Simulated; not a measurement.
A series of calculations on Zn31TaS32

**1. Relaxation**

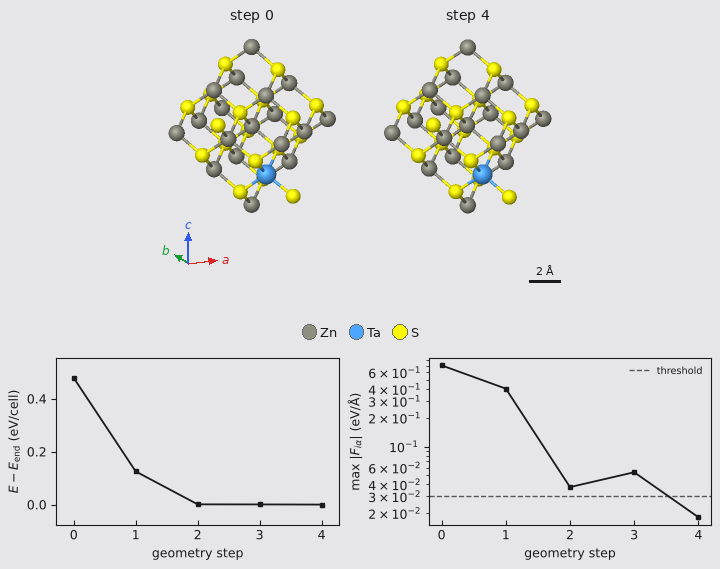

First and last geometry of a relaxation of a defect cell of composition Zn31TaS32 (cell charge +1), with the history of the run. Style: ball-and-stick. Shown: the atoms within 5.8 Å of the atom that moves most (axes of the cell of the calculation), slightly off an axis.

The atoms of the start lie slightly off their symmetric places, so part of the fall in energy undoes that.

Method: DFT, PBEsol, PAW, plane waves. Settings: plane-wave cutoff 420 eV; k-point mesh 1 × 1 × 1; mesh shifted by (0.25, 0.25, 0.25); no spin polarisation; atoms relaxed in a fixed cell; force threshold 0.03 eV/Å; at most 80 steps.

Did the run converge, and what did it change?

It converged. The largest move is that of a Zn atom, 0.10 Å along [−1 3 2]. By element the largest moves are Zn 0.10 Å, S 0.08 Å, Ta 0.02 Å. The cell stays as it was. Some distances before and after: S–Zn 2.283 → 2.369 Å, S–Zn 2.313 → 2.375 Å, S–Zn 2.352 → 2.296 Å, S–Zn 2.372 → 2.317 Å. Among the angles between lasting bonds that change: Zn–S–Zn 111.4° → 107.7°, S–Zn–S 107.5° → 111.2°, Zn–S–Zn 107.9° → 111.3°. The energy falls by 0.478 eV per cell of the calculation in 4 geometry steps. The largest force component goes from 0.71 to 0.018 eV/Å. The run took 10 s on 1 × NVIDIA GB300 Max-Q with 8 threads of Arm Neoverse-V2, peak memory 2.1 GiB.

Limits of the set-up: the cell is charged, on a uniform background, and energies carry no finite-size correction.

**2. Relaxation**

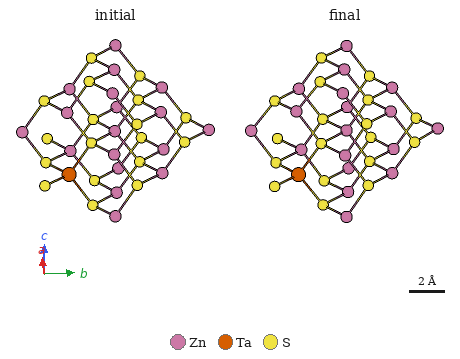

The structure of a defect cell of composition Zn31TaS32 (cell charge +2) before (left) and after (right) a relaxation, at one scale.

Style: ball-and-stick. Shown: the atoms within 5.8 Å of the atom that moves most (axes of the cell of the calculation), from a free direction.

The atoms of the start lie slightly off their symmetric places, so part of the fall in energy undoes that.

Theory: DFT, PBEsol, PAW, plane waves. Set-up: plane-wave cutoff 420 eV; k-point mesh 1 × 1 × 1; mesh shifted by (0.25, 0.25, 0.25); collinear spin; atoms relaxed in a fixed cell; force threshold 0.03 eV/Å; at most 80 steps.

> What changed between the two?

Over 3 geometry steps the energy falls by 0.751 eV per cell of the calculation. The largest force component goes from 0.88 to 0.021 eV/Å. The largest moves, 0.13 Å, are those of Zn atoms. Largest moves by element: Zn 0.13 Å, S 0.07 Å, Ta 0.04 Å. The cell doesn't change. Some distances before and after: S–Zn 2.292 → 2.437 Å, S–Zn 2.283 → 2.422 Å, S–Zn 2.302 → 2.426 Å, S–Zn 2.326 → 2.407 Å. Among the angles between lasting bonds that change: Zn–S–Zn 111.4° → 106.9°, S–Zn–S 111.2° → 106.9°, S–Zn–S 107.5° → 111.6°. Cost: 23 s on 1 × NVIDIA GB300 Max-Q with 8 threads of Arm Neoverse-V2, peak memory 2.1 GiB.

Limits of the set-up: the cell is charged, on a uniform background, and energies carry no finite-size correction.

**3. Defect**

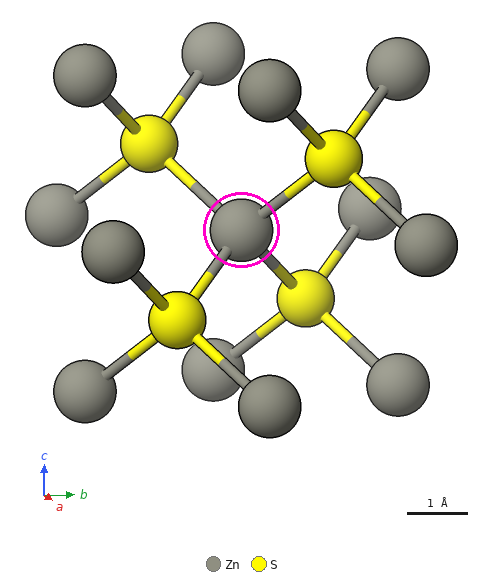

Perfect ZnS. A ball-and-stick model of the atoms within 3.8 Å of one point, seen slightly off an axis.

All numbers below come from DFT, PBEsol, PAW, plane waves. Settings: plane-wave cutoff 420 eV; k-point mesh 1 × 1 × 1; mesh shifted by (0.25, 0.25, 0.25); collinear spin. Fermi-Dirac smearing of 0.01 eV. A uniform background neutralises the charged cell. The axes drawn are those of the host's conventional cell.

A zinc atom is replaced by tantalum at the ringed place, in charge state +2. The supercell has 64 sites, and the atoms are relaxed at the host's cell.

How do the neighbours respond?

Answer. In the host the Zn atom has 4 S at 2.32 Å; the Ta atom ends with 4 S at 2.33 Å. Of the host's atoms, a zinc atom moves furthest from its site, by 0.11 Å. The cell's net moment is 1.00 μB.

The relaxed defect, seen from the same direction:

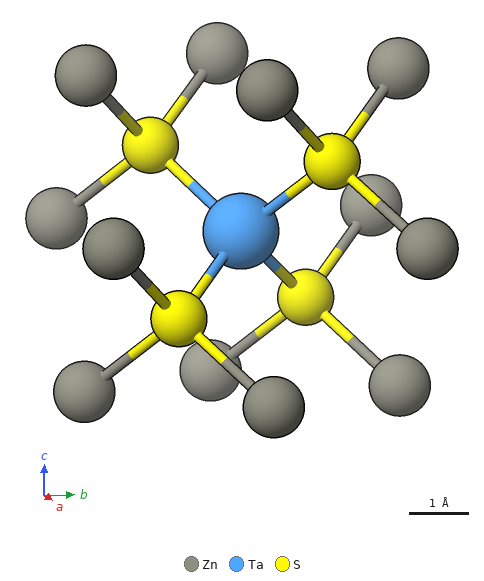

Limits of the set-up: the cell is charged, on a uniform background, and energies carry no finite-size correction.

**4. Defect**

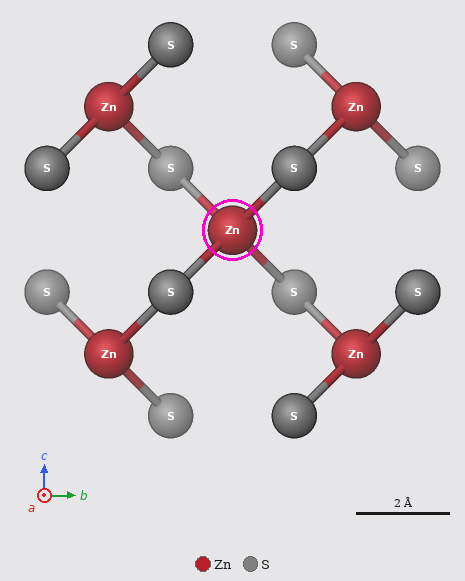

Perfect ZnS. The picture is a ball-and-stick view of the atoms within 4.6 Å of one point, in a slice 4.2 Å thick across the line of sight, seen along the a axis.

Theory: DFT, PBEsol, PAW, plane waves. (plane-wave cutoff 420 eV; k-point mesh 1 × 1 × 1; mesh shifted by (0.25, 0.25, 0.25); collinear spin) Fermi-Dirac smearing of 0.01 eV. The axes drawn are those of the host's conventional cell.

A zinc atom is replaced by tantalum at the ringed place, in charge state 0. The supercell has 64 sites, and the atoms are relaxed at the host's cell.

Question: How do the neighbours respond?

Answer: In the host the Zn atom has 4 S at 2.32 Å; the Ta atom ends with 4 S at 2.36 to 2.37 Å. Of the host's atoms, a sulfur atom moves furthest from its site, by 0.08 Å. The cell's net moment is 1.00 μB.

The relaxed defect, seen from the same direction:

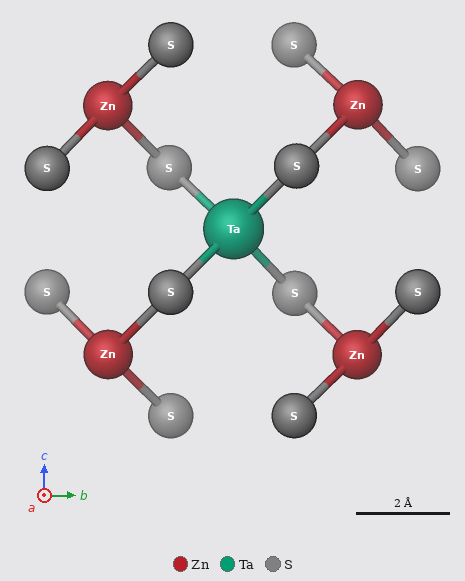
